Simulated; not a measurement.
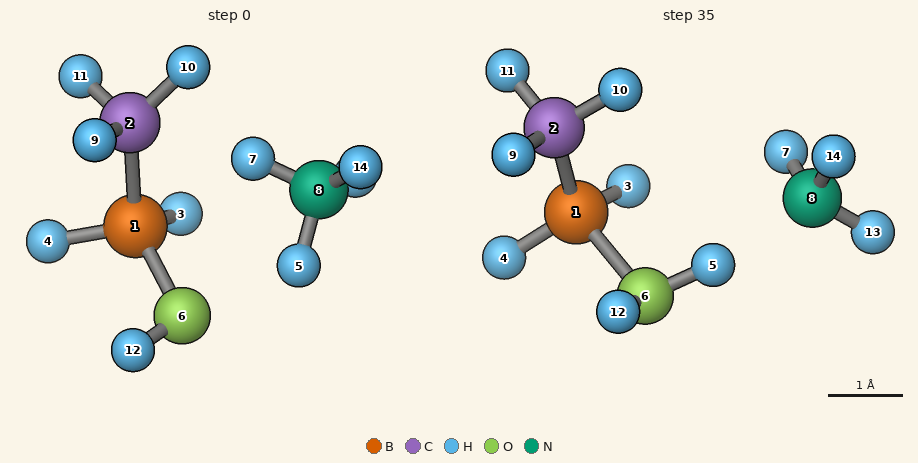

The structure of CH10BNO (started from a transition state, displaced along its imaginary mode) before (left) and after (right) a relaxation, at one scale.

Style: ball-and-stick. Shown at a tilt.

Theory: RKS PBE0-D4/def2-TZVP. Settings: force threshold 0.005 eV/Å; at most 200 steps.

Summarise the run.

The largest move after the best rigid fit is that of H7, 1.30 Å. By element the largest moves are H 1.30 Å, N 0.49 Å, C 0.49 Å, B 0.32 Å, O 0.27 Å. Near-neighbour distances that change, for instance: H5–O6 1.724 → 1.020 Å, H5–N8 1.066 → 1.629 Å, B1–O6 1.525 → 1.636 Å, B1–C2 1.668 → 1.606 Å. New bonds form: H5–O6 (1.72 → 1.02 Å). Bonds break: H5–N8 (1.07 → 1.63 Å). Among the angles between lasting bonds that change: B1–C2–H10 132.5° → 114.3°, C2–B1–H4 101.4° → 114.7°, C2–B1–O6 116.8° → 107.7°. Among other motions, groups turn about B1–O6 by about 45°. Over 26 accepted moves (35 points after the start) the energy falls by 1.069 eV. The largest force component goes from 4.1 to 0.0014 eV/Å. The line search rejected the trial steps at points 7, 11, 14, 15, 18, 19, 22, 29 and more of the run, counted from 0. The forces were under the threshold at step 31 (counted from 0), but the run went on from there.

Time and hardware: the PBE0-D4/def2-TZVP run behind this (14 atoms in its input) needed 2 min on 3 threads of Intel Xeon at 2.3 GHz. The command was `dft run in.yaml --threads 3 --pin off --events-out ev --progress --plain --max-ram 6092MiB`. The host was shared with other jobs. The program was a development build.
